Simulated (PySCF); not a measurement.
# C$_{4}$H$_{10}$OPSi (doublet): what the fields show

```json
{"atom": "P", "x (Å)": "2.8261", "y (Å)": "-1.1061", "z (Å)": "-0.6473"}
{"atom": "Si", "x (Å)": "1.0489", "y (Å)": "-0.2667", "z (Å)": "0.4138"}
{"atom": "C", "x (Å)": "-0.5507", "y (Å)": "-1.2454", "z (Å)": "0.0753"}
{"atom": "C", "x (Å)": "-1.7224", "y (Å)": "-0.2411", "z (Å)": "0.2018"}
{"atom": "C", "x (Å)": "-1.5011", "y (Å)": "0.9431", "z (Å)": "-0.6513"}
{"atom": "C", "x (Å)": "-0.4015", "y (Å)": "1.8601", "z (Å)": "-0.3047"}
{"atom": "O", "x (Å)": "0.8634", "y (Å)": "1.1859", "z (Å)": "-0.2754"}
{"atom": "H", "x (Å)": "3.7337", "y (Å)": "-0.3386", "z (Å)": "0.0551"}
{"atom": "H", "x (Å)": "2.9525", "y (Å)": "-2.1681", "z (Å)": "0.2276"}
{"atom": "H", "x (Å)": "1.1817", "y (Å)": "-0.1194", "z (Å)": "1.8778"}
{"atom": "H", "x (Å)": "-0.7162", "y (Å)": "-2.0770", "z (Å)": "0.7584"}
{"atom": "H", "x (Å)": "-0.5469", "y (Å)": "-1.6539", "z (Å)": "-0.9363"}
{"atom": "H", "x (Å)": "-1.7800", "y (Å)": "0.0662", "z (Å)": "1.2511"}
{"atom": "H", "x (Å)": "-2.6582", "y (Å)": "-0.7364", "z (Å)": "-0.0665"}
{"atom": "H", "x (Å)": "-1.8896", "y (Å)": "0.9495", "z (Å)": "-1.6548"}
{"atom": "H", "x (Å)": "-0.5504", "y (Å)": "2.2908", "z (Å)": "0.6954"}
{"atom": "H", "x (Å)": "-0.2964", "y (Å)": "2.6693", "z (Å)": "-1.0300"}
```

Geometry: GFN2-xTB.

Theory: PySCF 2.14.0, density-fitted response routines, UKS B3LYP, pcH-1 on C H O P Si, non-relativistic, mean-field spin-orbit, GIAO.

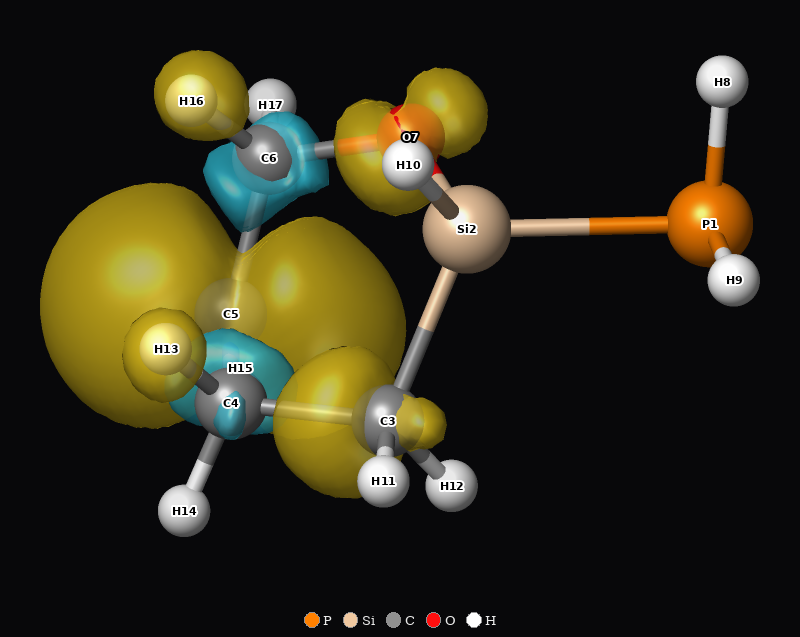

Figure 1. Isosurfaces of the spin density at +0.015 (yellow) and −0.015 e/Å³ (cyan), seen at a tilt.

### Describe the spin distribution.

The unpaired spin (1 electron) lies mostly on C5 (about 0.7), in electrons by Hirshfeld's partition.

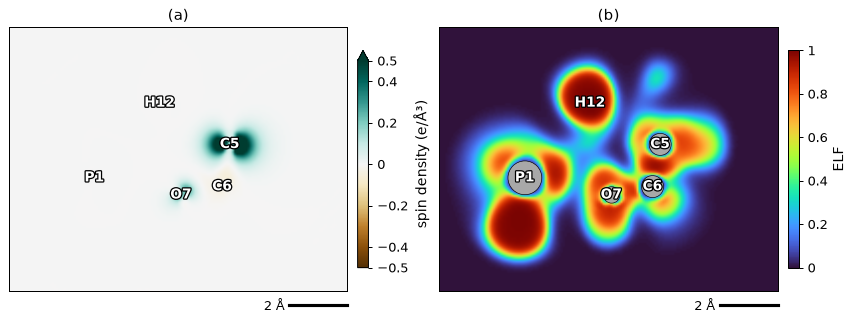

Figure 2. (a) spin density (α minus β); (b) ELF on the plane of atoms C5, C6 and O7. Grey discs cover the atomic cores in the ELF map.

### Interpret the plot.

- The plane passes through P, C, O and H nuclei.
- C–O (1.43 Å): the ELF peaks at about 0.85 between the atoms; a polar covalent bond.
- C–C (1.47 Å): the ELF peaks at about 0.95 between the atoms, as expected for localised, covalent bonding.
- The ELF also peaks beside O7, away from the bonds: non-bonding electrons, paired or unpaired.

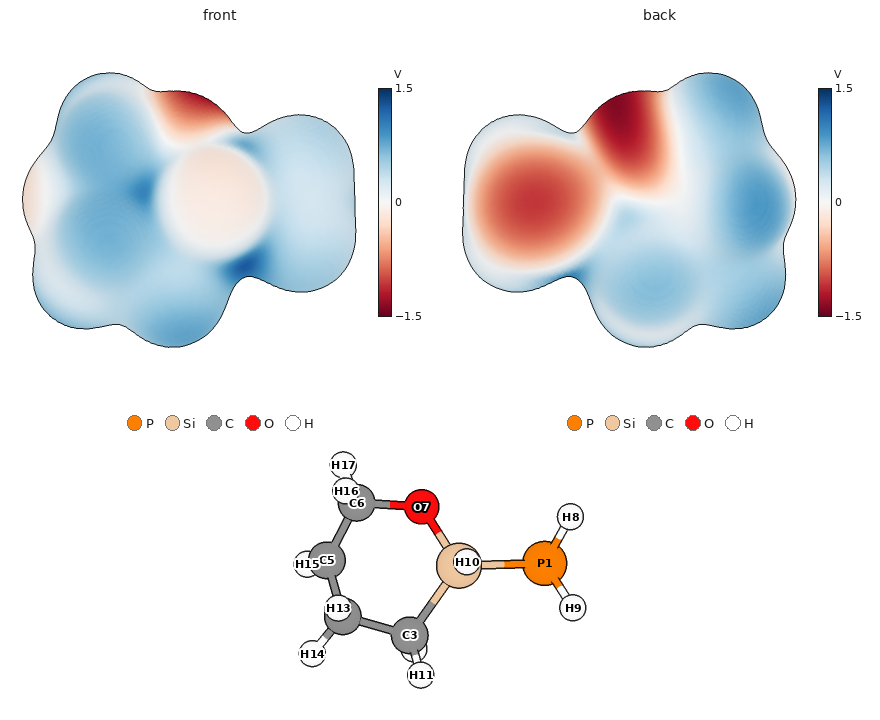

Figure 3. The electrostatic potential painted on the density surface at 0.002 e/bohr³, seen from the front and from behind; red is negative and blue positive. The bare structure is drawn below in the same view.

### Which sites attract a positive test charge, and which a negative one?

A positive charge is drawn to the negative regions and a negative charge to the positive ones. The most negative region (about −1.3 V) lies over O7, the most positive (about +1.1 V) over Si2. O7 is a likely acceptor of a hydrogen bond.

Time and hardware: the PySCF run behind this (17 atoms in its input) took 93 s (wall time) on one thread of Arm Neoverse V2, with a peak memory of 0.97 GiB. The host was shared with other jobs.
